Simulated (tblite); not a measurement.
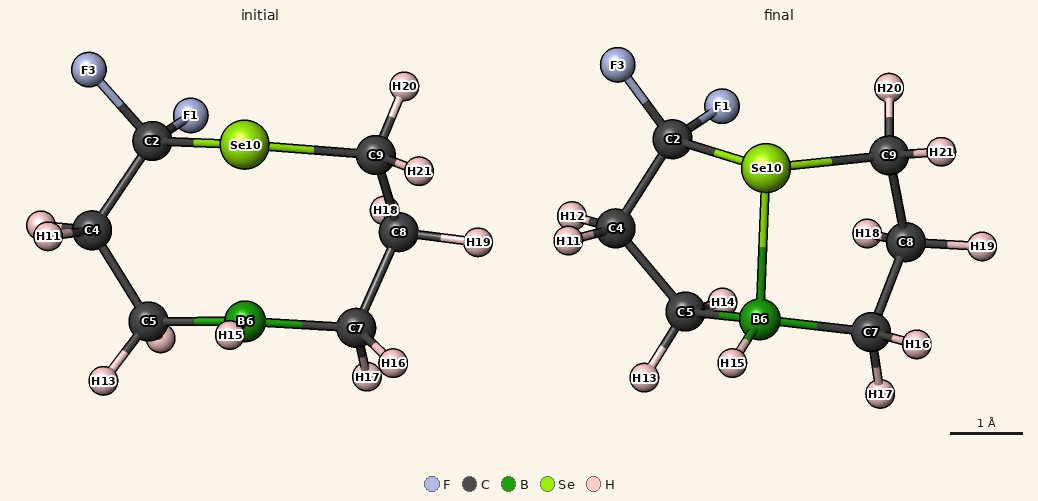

The structure of C6H11BF2Se before (left) and after (right) a relaxation, at one scale.

The picture is a ball-and-stick view, seen face on.

Computed with tblite 0.8.0, GFN2-xTB geometry optimisation, gas phase. 

Q: Describe what moved and what it gained.

A: The atom that moves furthest after the best rigid fit is H14 (0.78 Å). Largest moves by element: H 0.78 Å, Se 0.38 Å, F 0.37 Å, B 0.37 Å, C 0.30 Å. Among the contacts that change: B6–Se10 2.618 → 2.225 Å, C7–Se10 3.219 → 2.938 Å, C5–Se10 3.272 → 3.008 Å, C2–Se10 1.937 → 2.008 Å. Among the angles between lasting bonds that change: C5–B6–C7 138.2° → 115.0°, C2–Se10–C9 115.2° → 101.5°, F3–C2–C4 105.0° → 113.3°. Among other motions, torsion angles change about B6–C7 by about 35°, C9–Se10 by about 25°. The energy falls by 112.2 kJ/mol in 91 geometry steps. Cost: 1.4 s on 1 thread of Arm Neoverse N1 (shared host).
